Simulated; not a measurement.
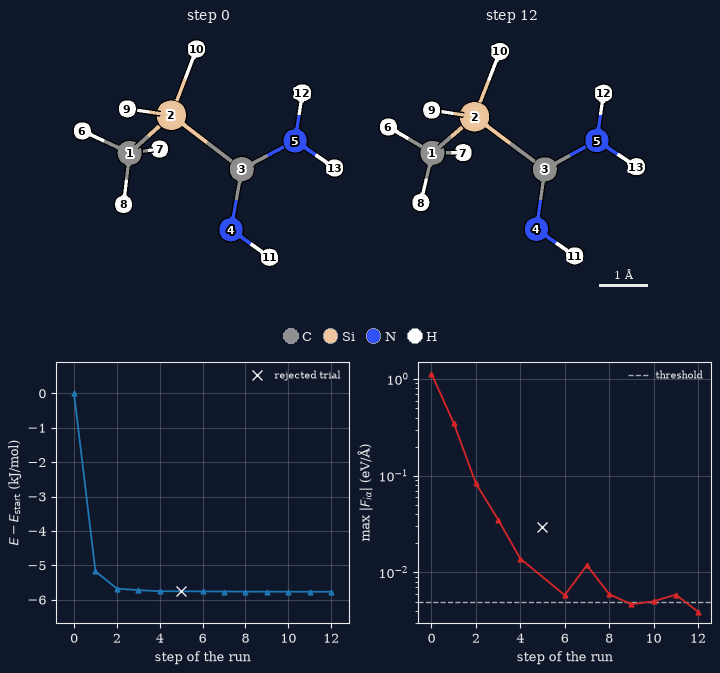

First and last geometry of a relaxation of C2H8N2Si, with the history of the run. A ball-and-stick model, seen from a free direction.

The start comes from PBE-D4/def2-SVP.

Theory: RKS PBE0-D4/def2-TZVP.

The input:
```yaml
crystal:
  periodic: [false, false, false]
  atoms:
    - {symbol: C, position_ang: [-1.625975, 1.312850, 0.098099]}
    - {symbol: Si, position_ang: [0.105537, 0.812371, 0.629543]}
    - {symbol: C, position_ang: [0.506847, -0.893579, -0.151508]}
    - {symbol: N, position_ang: [-0.515373, -1.682280, -0.246990]}
    - {symbol: N, position_ang: [1.817289, -1.175581, -0.464603]}
    - {symbol: H, position_ang: [-2.019640, 2.163700, 0.688180]}
    - {symbol: H, position_ang: [-1.641928, 1.584200, -0.976292]}
    - {symbol: H, position_ang: [-2.279844, 0.428110, 0.235396]}
    - {symbol: H, position_ang: [0.215269, 0.684082, 2.126224]}
    - {symbol: H, position_ang: [1.156919, 1.809669, 0.193874]}
    - {symbol: H, position_ang: [-0.248573, -2.608395, -0.637368]}
    - {symbol: H, position_ang: [2.498217, -0.420274, -0.536995]}
    - {symbol: H, position_ang: [2.051655, -2.049674, -0.942660]}
basis:
  gaussian: {orbitals: def2-TZVP}
hamiltonian: {xc: pbe0, dispersion: d4}
relax: {f_tol: 0.005, max_steps: 150}
```

Run as
```bash
dft run in.yaml --threads 4 --pin off --events-out ev --progress --plain --max-ram 10444MiB
```

What do the curves and the structures tell?

It converged. After 11 accepted moves (12 points after the start) the energy has fallen by 5.77 kJ/mol. Largest force component: 1.1 eV/Å at the start, 0.0039 eV/Å at the end. The line search rejected the trial step at point 5 of the run, counted from 0. The largest move after the best rigid fit is that of H8, 0.13 Å. By element the largest moves are H 0.13 Å, N 0.05 Å, Si 0.03 Å, C 0.01 Å. Among the contacts that change: C1–Si2 1.879 → 1.858 Å, Si2–H10 1.513 → 1.495 Å, Si2–C3 1.919 → 1.901 Å, C3–N4 1.295 → 1.278 Å.

The PBE0-D4/def2-TZVP relaxation behind this (13 atoms in its input) took 44 s of wall time on 4 threads of Arm Neoverse V1. The host was shared with other jobs. The program was a development build.
